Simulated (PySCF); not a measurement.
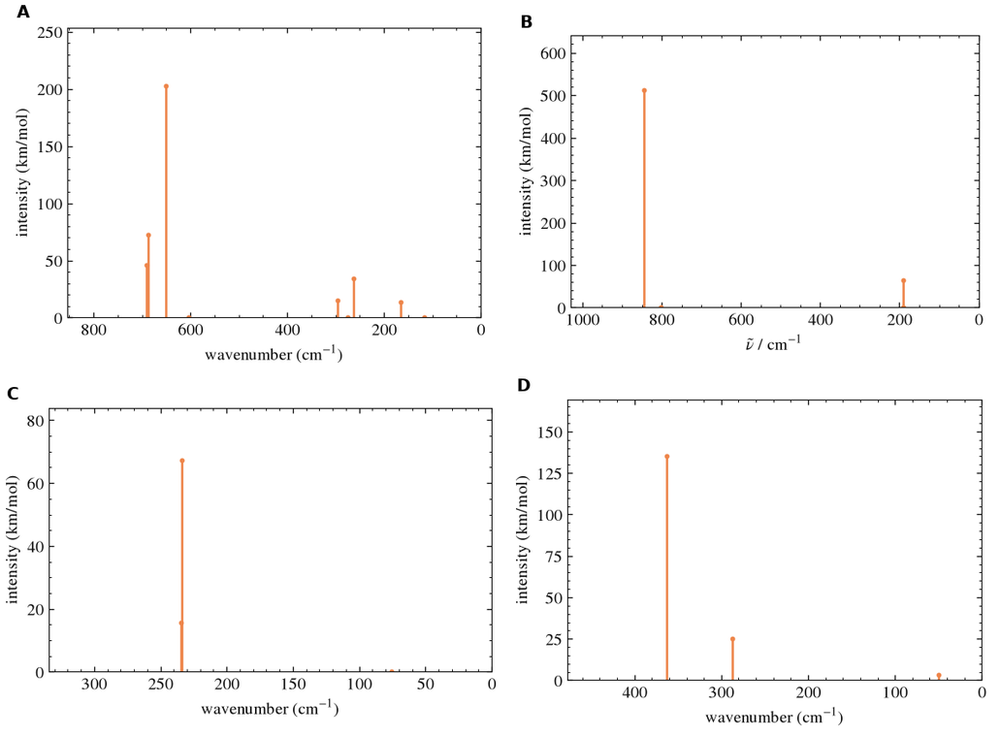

Unscaled harmonic wavenumbers and double-harmonic intensities, PBE0/def2-SVP (ECP) with PySCF, isolated molecule. Structures are the lowest points that the searches found. Degenerate modes count as one line, with their intensities summed.

> Which panel belongs to which molecule?
1. ScI₂⁺, singlet
2. GeI₂, singlet
3. TeF₄, singlet
4. NbF₄⁺, singlet

A: 3 (most intense lines at 650.8, 687.7 and 691.2 cm⁻¹)
B: 4 (most intense lines at 844.1 and 191.2 cm⁻¹)
C: 2 (most intense lines at 234.1 and 234.5 cm⁻¹)
D: 1 (most intense lines at 363.2 and 287.6 cm⁻¹)

Limits of at least one run: closed-shell stability not tested; double-zeta basis on some or all atoms.

Run times: 4 of the runs behind this (PySCF; inputs of 3 to 5 atoms) needed 29 to 40 s of wall time each, on 2 threads of various Arm Neoverse and Intel Xeon processors. The hosts were shared with other jobs.
